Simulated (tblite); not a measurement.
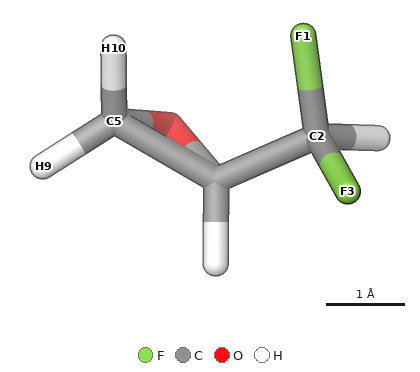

Figure 1. The input geometry (stick view, seen at a tilt; atoms are numbered from 1 in the order of the input). Bond lengths as drawn: C–C 1.49 to 1.52 Å, C–F 1.35 to 1.37 Å, C–H 1.07 to 1.09 Å and C–O 1.44 Å.

Run report: C₃H₄F₂O, geometry relaxation

C₃H₄F₂O, SMILES FC(F)[C@H]1CO1, computed with GFN2-xTB geometry optimisation, gas phase (tblite 0.8.0).

### Input file
```
{"job": {"xc": "GFN2-xTB", "basis": "xTB", "kind": "relax"}, "charge": 0, "multiplicity": 1}
F     -1.192100     0.334600     1.334400
C     -1.142000     0.487400    -0.023200
F     -1.171000     1.815500    -0.253100
C      0.139200    -0.050000    -0.555300
C      1.244100    -0.547900     0.360800
O      0.354600    -1.458600    -0.316300
H     -2.012200     0.015900    -0.472600
H      0.385300     0.333800    -1.522400
H      2.269700    -0.488800    -0.004900
H      1.133200    -0.437300     1.430200
```

The first line tells a small driver script what to run in tblite; the rest is the geometry in Å.

Machine: 1 CPU thread, shared host.

Command:
```bash
OMP_NUM_THREADS=1 python <driver script> task.json out
```

### What the program printed
```
step      E/eV     max force
  0    -597.38877    3.170
  1    -597.51210    1.212
  2    -597.53450    0.319
  3    -597.54222    0.252
  4    -597.55029    0.217
  5    -597.55270    0.187
  6    -597.55421    0.109
  7    -597.55487    0.078
  8    -597.55526    0.062
  9    -597.55549    0.051
 10    -597.55565    0.036
 11    -597.55576    0.031
 12    -597.55587    0.038
 13    -597.55598    0.040
 14    -597.55609    0.034
 15    -597.55621    0.034
 16    -597.55632    0.036
 17    -597.55642    0.036
 18    -597.55651    0.022
 19    -597.55656    0.025
 20    -597.55661    0.025
 21    -597.55666    0.026
 22    -597.55674    0.028
 23    -597.55682    0.028
 24    -597.55691    0.027
 25    -597.55700    0.030
 26    -597.55711    0.041
 27    -597.55725    0.046
 28    -597.55746    0.053
 29    -597.55778    0.062
 30    -597.55827    0.065
 31    -597.55911    0.070
 32    -597.56048    0.127
 33    -597.56215    0.122
 34    -597.56337    0.093
 35    -597.56412    0.088
 36    -597.54686    0.769
 37    -597.56461    0.058
 38    -597.56496    0.051
 39    -597.55212    0.740
 40    -597.56594    0.041
 41    -597.56660    0.044
 42    -597.55315    0.736
 43    -597.56736    0.046
 44    -597.56800    0.047
 45    -597.55267    0.785
 46    -597.56872    0.044
 47    -597.56935    0.043
 48    -597.55174    0.829
 49    -597.57005    0.048
 50    -597.57066    0.060
 51    -597.55157    0.861
 52    -597.57139    0.067
 53    -597.57202    0.079
 54    -597.55257    0.878
 55    -597.57286    0.084
 56    -597.57355    0.095
 57    -597.55437    0.888
 58    -597.57460    0.100
 59    -597.57543    0.110
 60    -597.55669    0.897
 61    -597.57679    0.115
 62    -597.57783    0.129
 63    -597.55956    0.900
 64    -597.57962    0.130
 65    -597.58089    0.142
 66    -597.56317    0.892
 67    -597.58314    0.135
 68    -597.58462    0.143
 69    -597.57679    0.704
 70    -597.58752    0.133
 71    -597.58903    0.144
 72    -597.58909    0.443
 73    -597.59229    0.144
 74    -597.59339    0.139
 75    -597.59593    0.211
 76    -597.59724    0.084
 77    -597.59828    0.049
 78    -597.59875    0.045
 79    -597.59909    0.040
 80    -597.59931    0.043
 81    -597.59954    0.032
 82    -597.59974    0.041
 83    -597.59990    0.035
 84    -597.59995    0.025
 85    -597.60001    0.017
 86    -597.60010    0.011
 87    -597.60014    0.014
 88    -597.60017    0.014
 89    -597.60019    0.012
 90    -597.60023    0.013
 91    -597.60028    0.016
 92    -597.60033    0.016
 93    -597.60036    0.013
 94    -597.60037    0.010
 95    -597.60038    0.007
 96    -597.60039    0.005
 97    -597.60039    0.005
 98    -597.60040    0.004
 99    -597.60040    0.003
```

### Trajectory as extended XYZ (Å, eV, eV/Å), 12 frames, from step=0 to step=99
```
10
Properties=species:S:1:pos:R:3:forces:R:3 step=0 energy=-597.38877
F    -1.1921    0.3346    1.3344   -0.2850   0.0750  -0.3830
C    -1.1420    0.4874   -0.0232    0.2400   0.2600   0.9680
F    -1.1710    1.8155   -0.2531   -0.2590   0.2670  -0.0410
C     0.1392   -0.0500   -0.5553    1.6430  -2.3790   1.3010
C     1.2441   -0.5479    0.3608   -1.5050   0.0450  -1.4790
O     0.3546   -1.4586   -0.3163    0.8480   2.1760   0.2540
H    -2.0122    0.0159   -0.4726   -0.4030  -0.0820  -0.0300
H     0.3853    0.3338   -1.5224    0.2060  -0.0110  -0.5250
H     2.2697   -0.4888   -0.0049   -0.3020  -0.1880  -0.0390
H     1.1332   -0.4373    1.4302   -0.1840  -0.1640  -0.0260
10
Properties=species:S:1:pos:R:3:forces:R:3 step=9 energy=-597.55549
F    -1.2288    0.3509    1.3407    0.0030   0.0210  -0.0040
C    -1.1336    0.4929    0.0017    0.0080  -0.0010  -0.0070
F    -1.1859    1.8235   -0.2502   -0.0020   0.0000  -0.0060
C     0.1660   -0.0758   -0.5437    0.0070  -0.0010   0.0100
C     1.2405   -0.5295    0.3429   -0.0130  -0.0030  -0.0160
O     0.3980   -1.4277   -0.3242    0.0180  -0.0150   0.0030
H    -2.0191    0.0231   -0.4552    0.0000   0.0030   0.0100
H     0.4041    0.3026   -1.5357   -0.0120  -0.0010   0.0130
H     2.2637   -0.4984   -0.0150   -0.0230   0.0250   0.0380
H     1.1040   -0.4569    1.4161    0.0130  -0.0280  -0.0410
10
Properties=species:S:1:pos:R:3:forces:R:3 step=18 energy=-597.55651
F    -1.2249    0.3663    1.3440    0.0010   0.0080  -0.0140
C    -1.1340    0.4925    0.0031    0.0010  -0.0020  -0.0100
F    -1.1828    1.8213   -0.2624   -0.0010  -0.0130  -0.0030
C     0.1639   -0.0797   -0.5431    0.0100   0.0090   0.0180
C     1.2396   -0.5322    0.3425   -0.0110  -0.0040  -0.0140
O     0.4066   -1.4316   -0.3347    0.0030   0.0030   0.0070
H    -2.0229    0.0230   -0.4476    0.0000  -0.0070   0.0200
H     0.3982    0.3044   -1.5336    0.0130   0.0110   0.0140
H     2.2644   -0.4817   -0.0065   -0.0080  -0.0070  -0.0010
H     1.1008   -0.4775    1.4158   -0.0080   0.0020  -0.0190
10
Properties=species:S:1:pos:R:3:forces:R:3 step=27 energy=-597.55725
F    -1.2147    0.3899    1.3492    0.0140   0.0150  -0.0310
C    -1.1346    0.4911    0.0046    0.0090  -0.0010  -0.0180
F    -1.1903    1.8143   -0.2868   -0.0290  -0.0200   0.0130
C     0.1643   -0.0784   -0.5431    0.0210   0.0260   0.0310
C     1.2365   -0.5393    0.3419   -0.0140   0.0010  -0.0090
O     0.4086   -1.4321   -0.3503    0.0040   0.0210   0.0030
H    -2.0259    0.0072   -0.4264    0.0180   0.0050   0.0060
H     0.4115    0.3252   -1.5227   -0.0220  -0.0140  -0.0020
H     2.2622   -0.4804   -0.0030   -0.0030  -0.0150   0.0080
H     1.0912   -0.4930    1.4142    0.0020  -0.0180  -0.0020
10
Properties=species:S:1:pos:R:3:forces:R:3 step=36 energy=-597.54686
F    -1.0396    0.7548    1.3616   -0.1470   0.0510  -0.5320
C    -1.1275    0.5121    0.0180   -0.1240   0.0730   0.0820
F    -1.4515    1.6991   -0.5854    0.1130  -0.6410   0.4100
C     0.2027    0.0092   -0.5333    0.1510   0.0010   0.0520
C     1.2030   -0.6256    0.3406   -0.2270  -0.1110  -0.0850
O     0.4101   -1.3689   -0.5501    0.0890   0.2580   0.0140
H    -1.9552   -0.2201   -0.1425    0.3020   0.4130   0.0580
H     0.5371    0.5671   -1.4120   -0.0650  -0.1400   0.1340
H     2.2576   -0.5467    0.0868   -0.1550  -0.0060   0.0300
H     0.9722   -0.7762    1.3937    0.0620   0.1020  -0.1630
10
Properties=species:S:1:pos:R:3:forces:R:3 step=45 energy=-597.55267
F    -1.0107    0.9043    1.3484   -0.0800  -0.1400  -0.6850
C    -1.1077    0.5145    0.0354   -0.3620   0.2630   0.0360
F    -1.5442    1.6109   -0.6655    0.1910  -0.5970   0.4720
C     0.2290    0.0526   -0.5227   -0.0200  -0.1450  -0.0010
C     1.1821   -0.6668    0.3316   -0.1810  -0.0220  -0.0950
O     0.4003   -1.3310   -0.6275    0.1810   0.3210   0.1250
H    -1.8817   -0.2887   -0.0386    0.2890   0.4560   0.1100
H     0.5785    0.6509   -1.3675   -0.0160  -0.1160   0.1820
H     2.2409   -0.5846    0.1130   -0.0340  -0.0550   0.0090
H     0.9224   -0.8576    1.3708    0.0310   0.0350  -0.1520
10
Properties=species:S:1:pos:R:3:forces:R:3 step=54 energy=-597.55257
F    -0.9862    1.0060    1.3231   -0.1170  -0.2320  -0.7310
C    -1.1037    0.5182    0.0417   -0.3610   0.2450   0.0600
F    -1.6023    1.5476   -0.7197    0.2230  -0.6470   0.5500
C     0.2378    0.0742   -0.5153    0.0320  -0.1350  -0.0490
C     1.1680   -0.6912    0.3247   -0.1930  -0.0230  -0.1280
O     0.4061   -1.3039   -0.6853    0.1590   0.3570   0.2440
H    -1.8371   -0.3289    0.0452    0.2730   0.5810   0.0760
H     0.6099    0.7119   -1.3195   -0.0060  -0.1150   0.1500
H     2.2319   -0.6101    0.1313   -0.0450  -0.0340   0.0240
H     0.8845   -0.9192    1.3513    0.0350   0.0020  -0.1960
10
Properties=species:S:1:pos:R:3:forces:R:3 step=63 energy=-597.55956
F    -0.9574    1.1133    1.2820   -0.1580  -0.2950  -0.7130
C    -1.1003    0.5204    0.0464   -0.3330   0.2480   0.0800
F    -1.6698    1.4663   -0.7716    0.2930  -0.6100   0.5940
C     0.2478    0.0962   -0.5099    0.0590  -0.1150  -0.0540
C     1.1531   -0.7156    0.3163   -0.2010  -0.0370  -0.1380
O     0.4195   -1.2715   -0.7464    0.1350   0.3710   0.2790
H    -1.7985   -0.3509    0.1446    0.2900   0.5880   0.0010
H     0.6491    0.7781   -1.2643   -0.0440  -0.1620   0.1610
H     2.2236   -0.6319    0.1585   -0.0790  -0.0180   0.0180
H     0.8419   -0.9997    1.3219    0.0380   0.0290  -0.2280
10
Properties=species:S:1:pos:R:3:forces:R:3 step=72 energy=-597.58909
F    -0.9398    1.1846    1.2349   -0.1010  -0.1380  -0.3280
C    -1.0972    0.5210    0.0492   -0.1630   0.1380   0.0450
F    -1.7163    1.3917   -0.7948    0.1870  -0.2690   0.2980
C     0.2548    0.1104   -0.5058    0.0360  -0.0610  -0.0100
C     1.1410   -0.7325    0.3075   -0.1040  -0.0270  -0.0710
O     0.4359   -1.2423   -0.7907    0.0620   0.1810   0.1380
H    -1.7727   -0.3426    0.2218    0.1830   0.2480  -0.0350
H     0.6810    0.8198   -1.2160   -0.0570  -0.0950   0.0880
H     2.2146   -0.6403    0.1838   -0.0560  -0.0120  -0.0050
H     0.8076   -1.0651    1.2876    0.0130   0.0360  -0.1210
10
Properties=species:S:1:pos:R:3:forces:R:3 step=81 energy=-597.59954
F    -0.9321    1.3079    1.1612   -0.0190   0.0080   0.0240
C    -1.0861    0.5273    0.0607    0.0090  -0.0090  -0.0040
F    -1.7815    1.2696   -0.8265    0.0060  -0.0030  -0.0250
C     0.2693    0.1394   -0.4917    0.0030   0.0030   0.0130
C     1.1195   -0.7627    0.2901    0.0010   0.0050   0.0020
O     0.4502   -1.1896   -0.8580   -0.0120   0.0010  -0.0030
H    -1.6940   -0.3468    0.3378   -0.0130  -0.0060   0.0060
H     0.7215    0.8852   -1.1380    0.0040   0.0250  -0.0150
H     2.1954   -0.6692    0.2138    0.0150  -0.0210  -0.0190
H     0.7467   -1.1565    1.2280    0.0050  -0.0020   0.0220
10
Properties=species:S:1:pos:R:3:forces:R:3 step=90 energy=-597.60023
F    -0.9449    1.3141    1.1623   -0.0050   0.0100   0.0000
C    -1.0852    0.5286    0.0634    0.0020  -0.0020  -0.0020
F    -1.7798    1.2605   -0.8334   -0.0050   0.0080  -0.0030
C     0.2729    0.1456   -0.4862   -0.0040  -0.0060  -0.0010
C     1.1208   -0.7643    0.2889    0.0060  -0.0020   0.0010
O     0.4433   -1.1840   -0.8572   -0.0020  -0.0010  -0.0020
H    -1.6886   -0.3488    0.3412   -0.0070  -0.0010  -0.0030
H     0.7231    0.8922   -1.1344    0.0000  -0.0010   0.0070
H     2.1973   -0.6844    0.2035    0.0050   0.0020  -0.0010
H     0.7499   -1.1549    1.2295    0.0110  -0.0070   0.0030
10
Properties=species:S:1:pos:R:3:forces:R:3 step=99 energy=-597.60040
F    -0.9503    1.3187    1.1600    0.0000   0.0000   0.0010
C    -1.0874    0.5296    0.0634    0.0010  -0.0010   0.0000
F    -1.7775    1.2607   -0.8381    0.0000   0.0000  -0.0010
C     0.2718    0.1442   -0.4822    0.0000   0.0010   0.0000
C     1.1232   -0.7662    0.2889    0.0000   0.0010   0.0000
O     0.4432   -1.1844   -0.8563   -0.0030   0.0010   0.0000
H    -1.6943   -0.3455    0.3408    0.0000  -0.0010   0.0010
H     0.7222    0.8924   -1.1285    0.0020  -0.0010   0.0000
H     2.1995   -0.6832    0.1996    0.0000   0.0010   0.0000
H     0.7584   -1.1616    1.2299    0.0000  -0.0010  -0.0010
```

### Summary

```csv
quantity,value
outcome,converged
total energy,−597.6004 eV
wall time,2.4 s
peak memory,0.18 GiB
```

Hardware: one thread of Intel Xeon at 2.5 GHz. The machine was shared with other jobs.
